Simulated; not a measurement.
# Lu: the cost of one run

Computed with an electronic-structure code (DFT PBE, scalar-relativistic, plane waves, PAW, unless a step names another level, unless a step's input says otherwise).

This is Lu in the fcc structure; at room conditions it is hcp.

4 further runs of the same task are left out: 2 that didn't finish, 2 set aside as unsound or not needed. Runs told in other sessions of the task aren't counted.

### 1 The structure to begin with

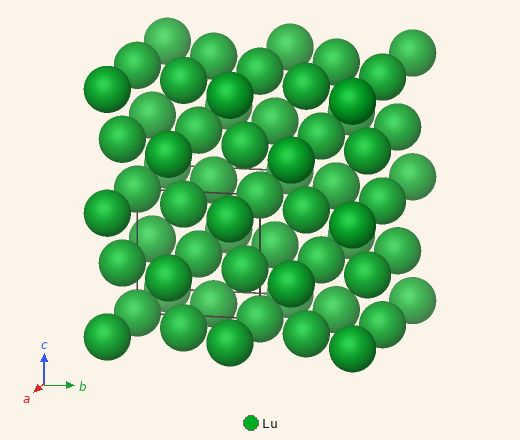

Start, viewed slightly off an axis; lutetium green. 2×2×2 cells are drawn. Atoms on the faces are drawn again on the opposite ones. The cell drawn here is the conventional one.

Coordinates:

```xyz
1
Lattice="0.0000 2.4360 2.4360 2.4360 0.0000 2.4360 2.4360 2.4360 0.0000" Properties=species:S:1:pos:R:3 pbc="T T T"
Lu    0.0000    0.0000    0.0000
```

The cell was relaxed beforehand at this level, from a generated guess; it needn't be the stable form of this composition. At a tolerance of 0.05 Å it has space group Fm-3m (No. 225); it has 28.91 Å³/atom, an uncorrected energy of +0.04 eV/atom over the standard state.

### 2 Electronic structure at the relaxed geometry

File input.yaml:

```yaml
crystal:
  lattice:
    - [0.0, 2.4359809132, 2.4359809132]
    - [2.4359809132, 0.0, 2.4359809132]
    - [2.4359809132, 2.4359809132, 0.0]
  atoms:
    - { symbol: Lu, position: [0.0, 0.0, 0.0] }
basis:
  ecutwfc: 420
kpoints:
  mp_grid: { grid: [20, 20, 20] }
  band_path:
    path:
      - [[0.0, 0.0, 0.0], [0.5, 0.0, 0.5], [0.625, 0.25, 0.625]]
      - [[0.375, 0.375, 0.75], [0.0, 0.0, 0.0], [0.5, 0.5, 0.5], [0.5, 0.25, 0.75], [0.5, 0.0, 0.5]]
    npoints: 14
hamiltonian:
  xc: pbe
scf:
  occupations: { method: gaussian, width: 0.1 }
  n_extra_bands: 6
output:
  forces: true
  stress: true
  eigenvalues: true
  populations: true
  dos: { projected: true, de: 0.02, nscf_kmesh: { grid: [24, 24, 24] } }
  bader: true
  write_density: true
  write_potential: true
  elf: true
  volumetric_format: npy
```

The run is started by

```console
$ dft run input.yaml --threads 1 --pin off --max-ram 2560MiB --backend cpu --events-out ev --progress --plain --runs-dir out
```

Q: Estimate wall time and peak memory on 1 thread of Arm Neoverse N1, shared host.

About 40 s, with a peak of 0.4 GiB.
